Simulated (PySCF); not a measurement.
## Electronic structure of C5H10B2Si (SMILES C#CB[SiH2]BC1CC1) in real space

```yaml
atoms:
  - { symbol: C, position_ang: [2.7078, 1.9079, 0.1571] }
  - { symbol: C, position_ang: [2.5465, 0.7763, -0.2368] }
  - { symbol: B, position_ang: [2.3173, -0.6251, -0.6956] }
  - { symbol: Si, position_ang: [0.7768, -1.6406, -0.0118] }
  - { symbol: B, position_ang: [-0.7361, -1.2604, -1.2070] }
  - { symbol: C, position_ang: [-1.6969, -0.0787, -0.9833] }
  - { symbol: C, position_ang: [-1.2119, 1.2075, -0.3234] }
  - { symbol: C, position_ang: [-2.1370, 0.3273, 0.4187] }
  - { symbol: H, position_ang: [2.8548, 2.8930, 0.4962] }
  - { symbol: H, position_ang: [3.0362, -1.0614, -1.5147] }
  - { symbol: H, position_ang: [1.0741, -3.0905, 0.0664] }
  - { symbol: H, position_ang: [0.5059, -1.3206, 1.4128] }
  - { symbol: H, position_ang: [-0.8945, -1.9067, -2.1770] }
  - { symbol: H, position_ang: [-2.4686, 0.0956, -1.7299] }
  - { symbol: H, position_ang: [-0.1801, 1.2562, -0.0094] }
  - { symbol: H, position_ang: [-1.5882, 2.1357, -0.7280] }
  - { symbol: H, position_ang: [-3.1655, 0.6335, 0.5403] }
  - { symbol: H, position_ang: [-1.7495, -0.2427, 1.2487] }
```

Geometry: GFN2-xTB.

Theory: PySCF, PBE0/pcSseg-1, SCF density, gas phase, non-relativistic.

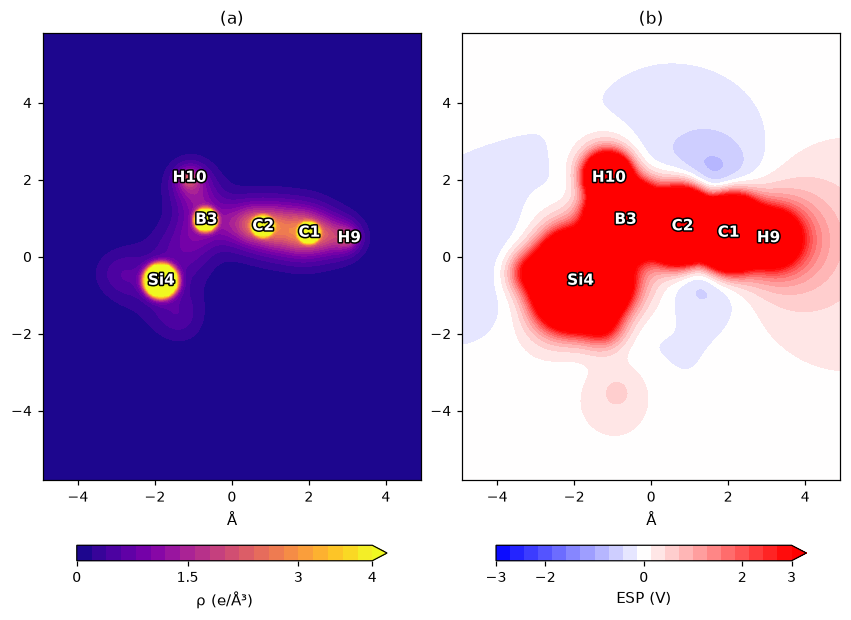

Figure 1. (a) total electron density; (b) electrostatic potential on the plane of atoms C2, B3 and H10.

### Describe what can be read from this map.

The section cuts through C, B, Si and H sites. C–C (1.21 Å): the density is about 2.7 e/Å³ at the midpoint. C–B (1.49 Å): ρ at the midpoint is about 1.5 e/Å³. Si–B (1.97 Å): ρ at the midpoint is about 0.81 e/Å³. C–H (1.05 Å): the density is about 2.2 e/Å³ at the midpoint. B–H (1.17 Å): ρ at the midpoint is about 1.3 e/Å³. In this plane, outside the dense part of the molecule, the potential is most negative (−0.8 V) near C1.

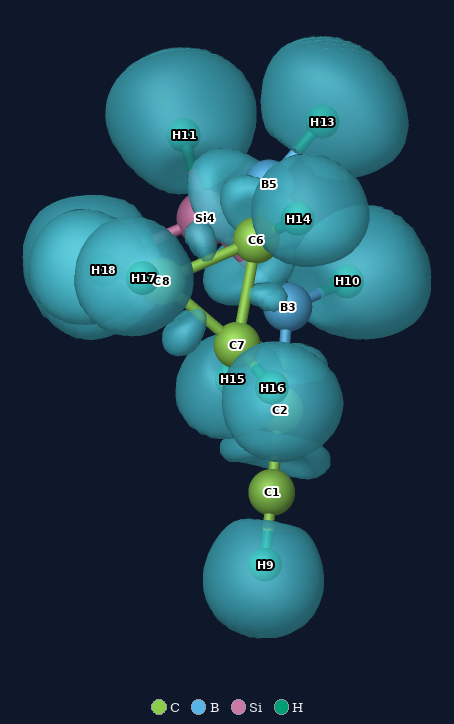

Figure 2. Isosurface of the electron localisation function at 0.85 (cyan), seen at an oblique angle. Core shells and regions of very low density are left out.

### Describe the localisation domains.

At this value the surface marks out two regions between bonded B–C atoms (shared pairs), two regions between bonded B–Si atoms (shared pairs), four regions between bonded C–C atoms (shared pairs) and ten regions around hydrogen nuclei. Profiles from the grid: C–C (1.21 Å): the ELF peaks at about 0.85 between the atoms: a short, multiple covalent bond. C–B (1.49 Å): the ELF peaks at about 0.95 between the atoms: a covalent bond.

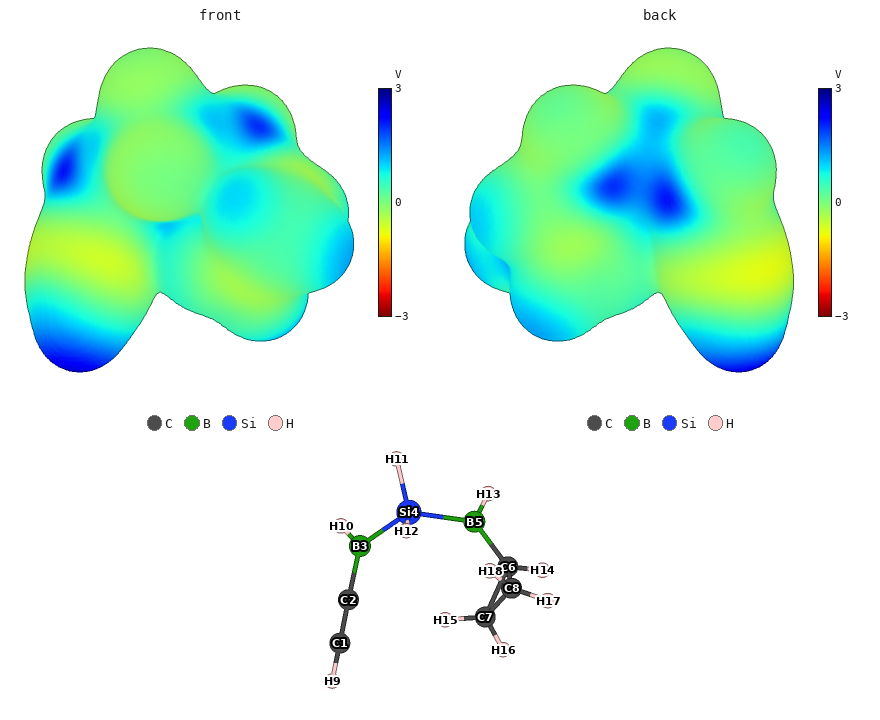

Figure 3. The electrostatic potential painted on the density surface at 0.004 e/bohr³, seen from the front and from behind; red is negative and blue positive. The bare structure is drawn below in the same view.

### Which sites attract a positive test charge, and which a negative one?

A positive charge is drawn to the negative regions and a negative charge to the positive ones. The most negative region (about −0.7 V) lies over C1 and C2, the most positive (about +2.4 V) over H9.

### How polar is the molecule by this calculation?

Its dipole moment is 2.22 D.

Run time: the PBE0/pcSseg-1 NMR shielding run behind this (18 atoms in its input) needed 72 s (wall time) on one thread of Arm Neoverse N1, with a peak memory of 0.88 GiB. The host was shared, so the time is rough.
